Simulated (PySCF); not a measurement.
**C4H9ClSi: density, localisation and related maps**

```tsv
atom	x (Å)	y (Å)	z (Å)
Si	-2.0033	-0.2010	0.1527
C	-0.3360	0.6884	-0.0506
C	0.7229	0.3160	1.0075
C	1.4002	-0.5713	-0.0357
Cl	3.1678	-0.4185	-0.1688
C	0.5806	0.0944	-1.1398
H	-1.7675	-1.6393	0.2910
H	-2.8143	0.0575	-1.0369
H	-2.6579	0.3127	1.3559
H	-0.4835	1.7649	-0.1521
H	1.3474	1.1588	1.2991
H	0.3763	-0.1931	1.9052
H	1.1883	-1.6332	0.0873
H	0.1252	-0.5811	-1.8620
H	1.1494	0.8528	-1.6748
```

Geometry: GFN2-xTB.

Theory: PBE0/pcSseg-1, SCF density, gas phase, non-relativistic in PySCF 2.14.0.

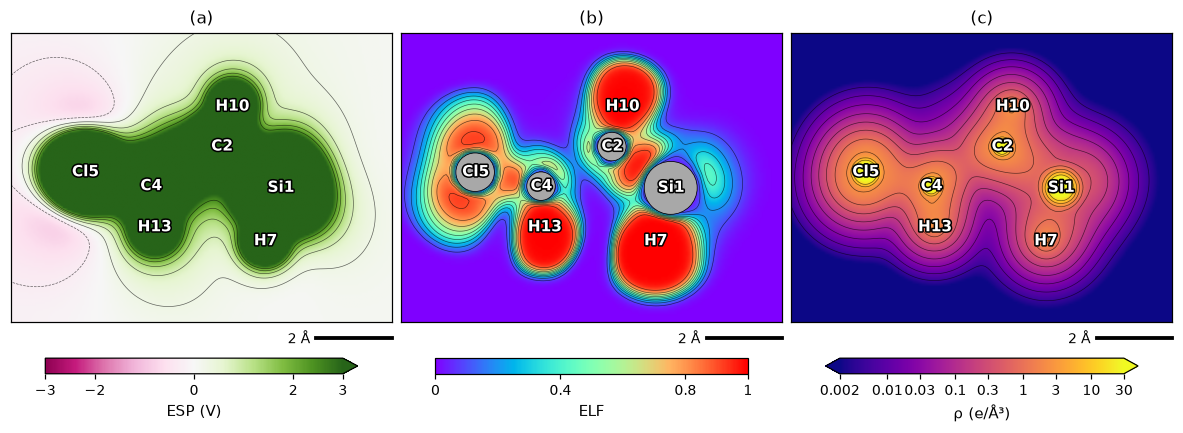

Figure 1. (a) electrostatic potential; (b) ELF; (c) electron density on the plane of atoms Si1, C2 and H10. Grey discs cover the atomic cores in the ELF map.

**What do the fields say about this system?**

- Atoms in the plane: Si, C, Cl and H.
- C–Cl (1.78 Å): ρ at the midpoint is about 1.3 e/Å³; the ELF peaks at about 0.90 between the atoms; localised, covalent bonding.
- C–Si (1.90 Å): the density is about 0.92 e/Å³ at the midpoint; the ELF peaks at about 0.95 between the atoms, as expected for a shared electron pair.
- C–H (1.09 Å): the density is about 2 e/Å³ at the midpoint; the ELF climbs to about 1 towards the hydrogen, as it does in any bond to H (a covalent bond by its length).
- Si–H (1.46 Å): ρ at the midpoint is about 0.79 e/Å³; the ELF climbs to about 1 towards the hydrogen.
- The ELF also peaks beside Cl5, away from the bonds: lone-pair regions.
- In this plane, outside the dense part of the molecule, the potential is most negative (−0.8 V) near Cl5.

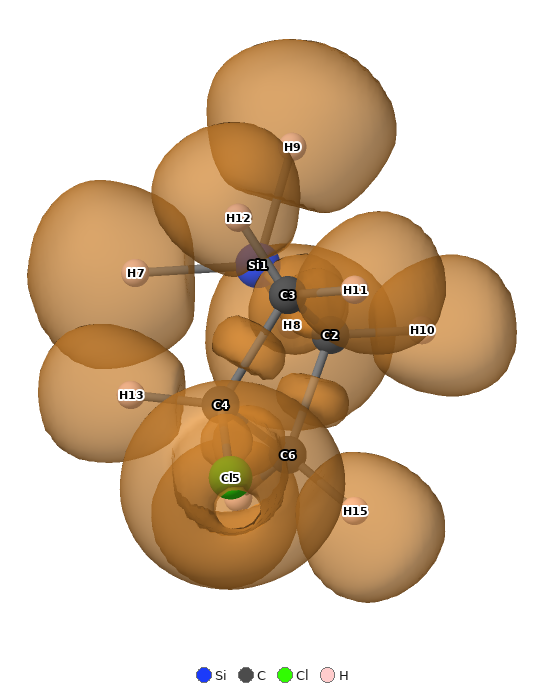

Figure 2. Isosurface of the ELF at 0.8 (orange), seen at an oblique angle. Only the valence region is drawn (cores and ρ < 0.01 e/Å³ removed).

**What do the ELF domains correspond to?**

At this value the surface marks out four regions between bonded C–C atoms (shared pairs), one region between bonded C–Cl atoms (shared pairs), one region between bonded C–Si atoms (shared pairs), nine regions around hydrogen nuclei and one ring or bowl of non-bonding electrons around Cl.


C–C (1.53 Å): the ELF peaks at about 0.95 between the atoms, as expected for a covalent bond.

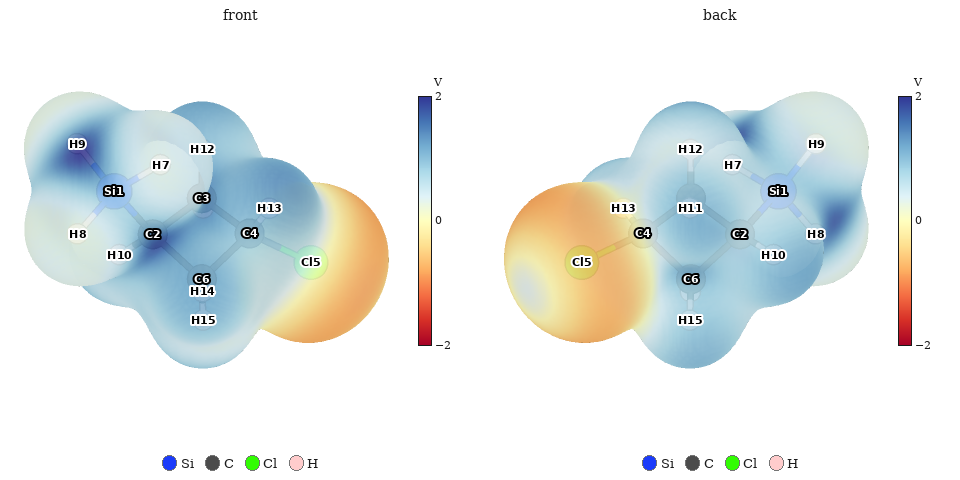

Figure 3. The electrostatic potential painted on the density surface at 0.004 e/bohr³, seen from the front and from behind; red is negative and blue positive.

**Where is the surface potential most negative and most positive?**

The most negative region (about −0.8 V, or −18 kcal/mol for a unit charge) lies over Cl5, the most positive (about +1.8 V, or +42 kcal/mol for a unit charge) over Si1. Cl5 shows a σ-hole: about +0.4 V, or +9 kcal/mol for a unit charge at the tip opposite its bond, against about −0.7 V, or −16 kcal/mol for a unit charge on its flanks.

**How polar is the molecule by this calculation?**

Its dipole moment is 1.76 D.

Timing: the PBE0/pcSseg-1 NMR shielding run behind this (15 atoms in its input) needed 24 s (wall time) on one thread of Arm Neoverse V1, with a peak memory of 0.74 GiB. The host was shared, so the time is rough.
